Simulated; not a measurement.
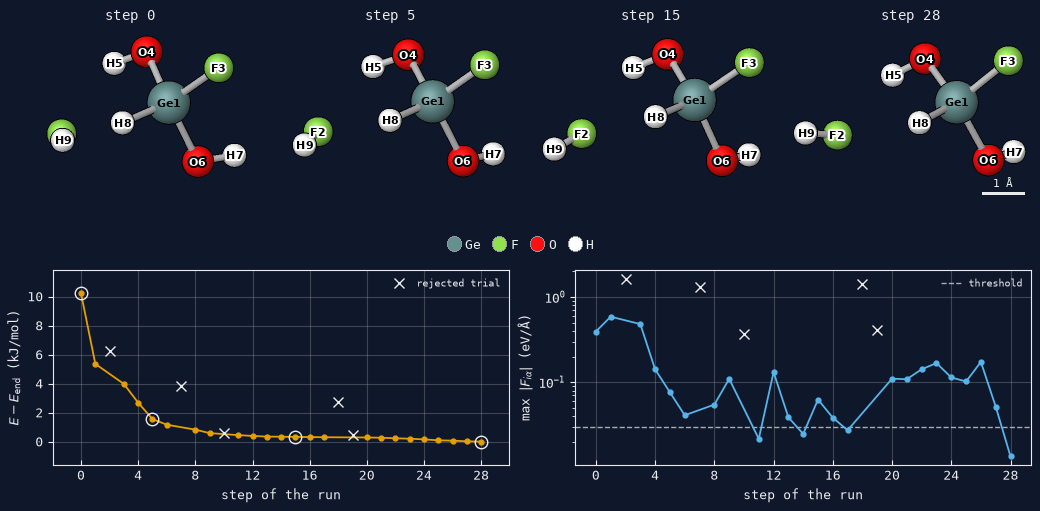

Frames of a relaxation of GeH$_{4}$O$_{2}$F$_{2}$, marked on the history of the run. A ball-and-stick model, seen face on.

The run was meant to prepare an end point of a later path (reaction) calculation, from a guessed geometry; whether the relaxed structure still is that end point isn't judged here.

Level of theory: RKS BHLYP/def2-SVP.

Input
```yaml
crystal:
  periodic: [false, false, false]
  atoms:
    - { symbol: Ge, position_ang: [0.248543, -0.48673, -0.359218] }
    - { symbol: F, position_ang: [-0.663939, 0.124595, 2.305856] }
    - { symbol: F, position_ang: [1.160498, -0.432616, -1.811009] }
    - { symbol: O, position_ang: [-0.551427, 1.057691, -0.368652] }
    - { symbol: H, position_ang: [-0.986431, 1.233043, 0.465356] }
    - { symbol: O, position_ang: [-0.824194, -1.858262, -0.388037] }
    - { symbol: H, position_ang: [-1.244442, -1.99837, -1.23905] }
    - { symbol: H, position_ang: [1.200787, -0.678966, 0.835757] }
    - { symbol: H, position_ang: [0.186906, -0.221985, 2.333995] }
basis:
  gaussian: { orbitals: def2-SVP }
hamiltonian:
  xc: { name: BHLYP }
relax:
  f_tol: 0.03
  max_steps: 50
```

Run as
```bash
dft run input.yaml --threads 4 --pin off --max-ram 5120MiB --backend cpu --events-out ev --progress --plain --runs-dir out
```

Describe the path.

Answer. Over 23 accepted moves (28 points after the start) the energy falls by 10.2 kJ/mol. Largest force component: 0.39 eV/Å at the start, 0.013 eV/Å at the end. The line search rejected the trial steps at points 2, 7, 10, 18, 19 of the run, counted from 0. The forces were under the threshold at step 11 (counted from 0), but the run went on from there. H9 moves most after the best rigid fit: 1.06 Å. Largest moves by element: H 1.06 Å, O 0.30 Å, F 0.30 Å, Ge 0.25 Å. Some distances before and after: Ge1–H8 1.540 → 1.514 Å, Ge1–F3 1.715 → 1.720 Å. Among the angles between lasting bonds that change: O4–Ge1–H8 113.5° → 116.1°, O4–Ge1–O6 114.6° → 112.5°, F3–Ge1–O6 109.8° → 107.7°. From step 0 to 5: H9 moves most (0.50 Å), energy −8.65 kJ/mol. From step 5 to 15: H9 moves most (0.38 Å), energy −1.23 kJ/mol. From step 15 to 28: H9 moves most (0.41 Å), energy −0.32 kJ/mol.

| step | E − E(0), kJ/mol | largest force component, eV/Å | note |
| --- | --- | --- | --- |
| 0 | 0.00 | 0.3936 |  |
| 1 | -4.85 | 0.5878 |  |
| 2 | -3.99 | 1.6441 | rejected |
| 3 | -6.24 | 0.4818 |  |
| 4 | -7.53 | 0.1416 |  |
| 5 | -8.65 | 0.0762 |  |
| 6 | -9.04 | 0.0410 |  |
| 7 | -6.41 | 1.3186 | rejected |
| 8 | -9.39 | 0.0547 |  |
| 9 | -9.62 | 0.1096 |  |
| 10 | -9.62 | 0.3645 | rejected |
| 11 | -9.76 | 0.0217 |  |
| 12 | -9.82 | 0.1313 |  |
| 13 | -9.86 | 0.0388 |  |
| 14 | -9.87 | 0.0247 |  |
| 15 | -9.89 | 0.0627 |  |
| 16 | -9.90 | 0.0383 |  |
| 17 | -9.91 | 0.0274 |  |
| 18 | -7.49 | 1.4216 | rejected |
| 19 | -9.78 | 0.4058 | rejected |
| 20 | -9.92 | 0.1101 |  |
| 21 | -9.94 | 0.1086 |  |
| 22 | -9.98 | 0.1421 |  |
| 23 | -10.01 | 0.1679 |  |
| 24 | -10.06 | 0.1138 |  |
| 25 | -10.12 | 0.1022 |  |
| 26 | -10.14 | 0.1733 |  |
| 27 | -10.19 | 0.0518 |  |
| 28 | -10.21 | 0.0135 |  |

Time and hardware: the BHLYP/def2-SVP relaxation behind this (9 atoms in its input) took 30 s on 4 threads of Intel Xeon 6975P-C (Granite Rapids), with a peak memory of 0.27 GiB. The host was shared, and the program was a development build.
